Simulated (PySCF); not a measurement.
```xyz
12
charge 0, multiplicity 1
O    -1.9298    0.7583    0.9101
B    -0.9489   -0.2098    0.6383
O    -1.1811   -1.5385    0.8903
C     0.3967    0.2553   -0.0870
C     1.3466   -0.7258    0.0319
N     2.5425   -0.4930   -0.4478
S     2.5757    1.0322   -0.9761
C     0.9609    1.4405   -0.4818
H    -2.6885    0.5366    1.4116
H    -1.9573   -1.6349    1.4860
H     1.0051   -1.6162    0.5496
H     0.7961    2.3831   -0.7978
```

Geometry: a frame of a GFN2-xTB molecular-dynamics simulation, not a minimum.

Describe the molecule in this file.

Formula C3H4BNO2S. Its SMILES string is `OB(O)c1cnsc1`. Independent rings (smallest set): 1 of 5 members, 1 of them aromatic. Coordination, clear cases only: 2 O bent; 1 B trigonal planar; 1 C trigonal planar; 1 N bent; 1 S bent.

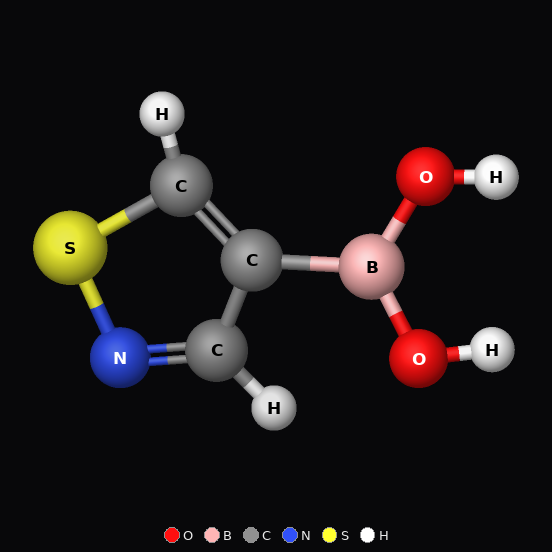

The PBE0/pcSseg-1 NMR shielding run behind this (12 atoms in its input) took 62 s of wall time on one thread (processor not recorded).
